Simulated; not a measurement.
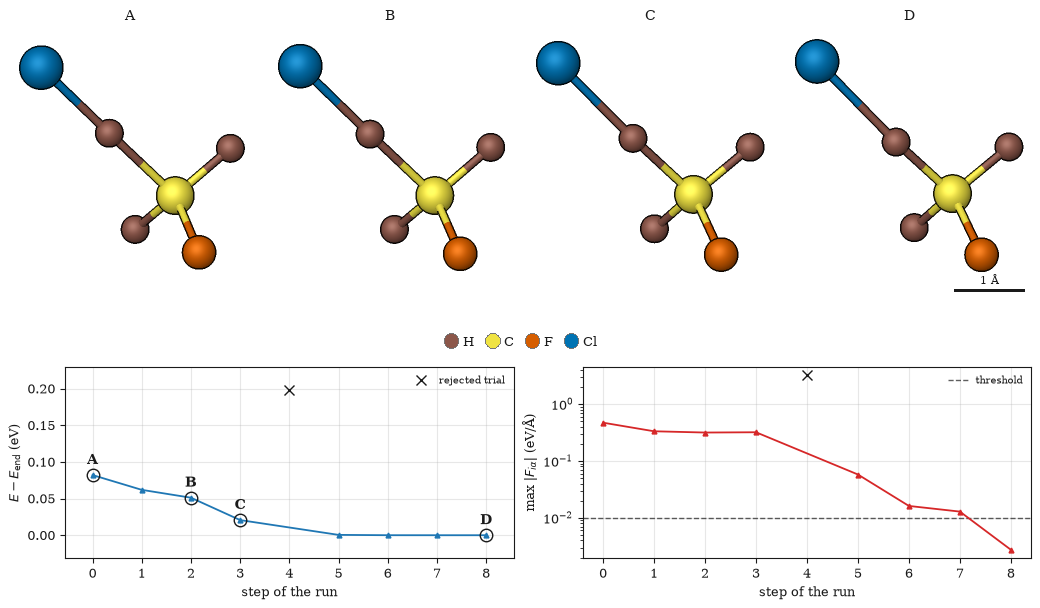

Frames of a relaxation of CH3ClF (multiplicity 2), marked on the history of the run. A ball-and-stick model, seen from a free direction.

All numbers below come from UKS PBE-D4/def2-SVP.

Input file:
```yaml
crystal:
  periodic: [false, false, false]
  atoms:
    - {symbol: H, position_ang: [-0.690174, 0.020627, -0.467229]}
    - {symbol: C, position_ang: [0.481105, 0.039106, 0.315920]}
    - {symbol: F, position_ang: [0.719770, -1.206567, 0.709118]}
    - {symbol: Cl, position_ang: [-1.890759, 0.049476, -1.279679]}
    - {symbol: H, position_ang: [0.173486, 0.692564, 1.130340]}
    - {symbol: H, position_ang: [1.206673, 0.404795, -0.408470]}
basis:
  gaussian: {orbitals: def2-SVP}
magnetization: {spin_polarized: true, initial_magnetization: 1}
hamiltonian: {xc: pbe, dispersion: d4}
relax: {f_tol: 0.01, max_steps: 60, escape_saddle: false}
```

Launched with:
```bash
dft run in.yaml --threads 2 --pin off --events-out ev --progress --plain --max-ram 4352MiB
```

**Describe the path.**

The energy falls by 0.082 eV in 7 accepted moves (8 points after the start). Largest force component: 0.47 eV/Å at the start, 0.0027 eV/Å at the end. The line search rejected the trial step at point 4 of the run, counted from 0. The atom that moves furthest after the best rigid fit is H1 (0.16 Å). Largest moves by element: H 0.16 Å, Cl 0.12 Å, C 0.06 Å, F 0.05 Å. Among the contacts that change: H1–Cl4 1.450 → 1.684 Å, H1–C2 1.409 → 1.214 Å, C2–H5 1.089 → 1.110 Å, C2–F3 1.328 → 1.348 Å. Bond angles that change, for instance: H5–C2–H6 119.0° → 114.3°. The run took 14 s on 2 threads of Intel Xeon Platinum 8375C @ 2.90GHz, on a shared host. From step 0 to 2: F and Cl atoms move most (0.03 Å), energy −0.031 eV. From step 2 to 3: H1 moves most (0.08 Å), energy −0.031 eV. From step 3 to 8: H1 moves most (0.07 Å), energy −0.021 eV.
